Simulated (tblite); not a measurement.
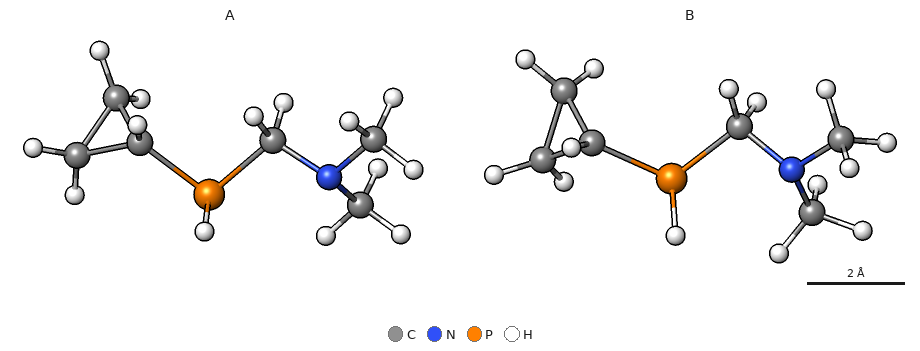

Two geometries of C₆H₁₄NP, drawn at one scale. One is the start of a relaxation, the other its converged end. The picture is a ball-and-stick view, seen at a tilt.

The calculation used tblite, GFN2-xTB geometry optimisation, gas phase. 

Q: Which of the two is the end point?

A: Structure A is the relaxed one. The atom that moves furthest after the best rigid fit is an H atom (1.17 Å). Largest moves by element: H 1.17 Å, C 0.43 Å, P 0.38 Å, N 0.17 Å. Some distances before and after: H–P 1.474 → 1.401 Å, C–H 1.137 → 1.089 Å, C–H 1.124 → 1.080 Å, C–N 1.412 → 1.449 Å. Among the angles between lasting bonds that change: C–P–C 113.7° → 97.1°, C–P–H 105.7° → 94.1°, C–P–H 105.7° → 95.5°. Among other motions, torsion angles change about C–N by about 45°, C–N by about 25°. The energy falls by 28.3 kcal/mol in 141 geometry steps. The run took 1.8 s on 1 thread of Intel(R) Xeon(R) Platinum 8259CL CPU @ 2.50GHz, on a shared host.
